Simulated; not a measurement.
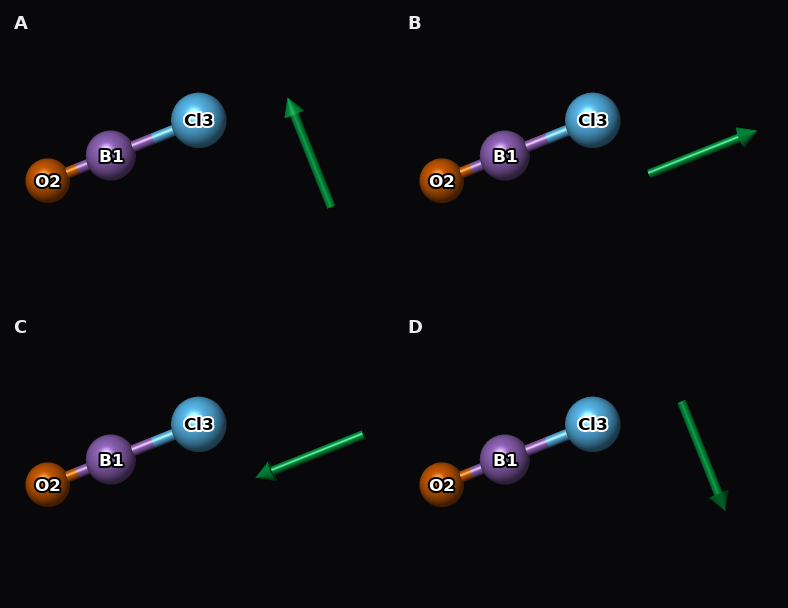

The same molecule four times, each with an arrow. Computed geometry: PBE0-D4/def2-TZVP optimisation. Method: RKS PBE0-D4/def2-TZVP.

Question: Which arrow points along the dipole moment, from the negative to the positive end?

Answer: B. The dipole moment is 2.78 D; it points from the side of O2 to the side of Cl3 (the outermost atoms at the two ends).

Timing: the PBE0-D4/def2-TZVP relaxation behind this (3 atoms in its input) took 2.1 s of wall time on 2 threads of Intel Xeon 6975P-C. The host was shared, so the time is rough. The program was a development build.
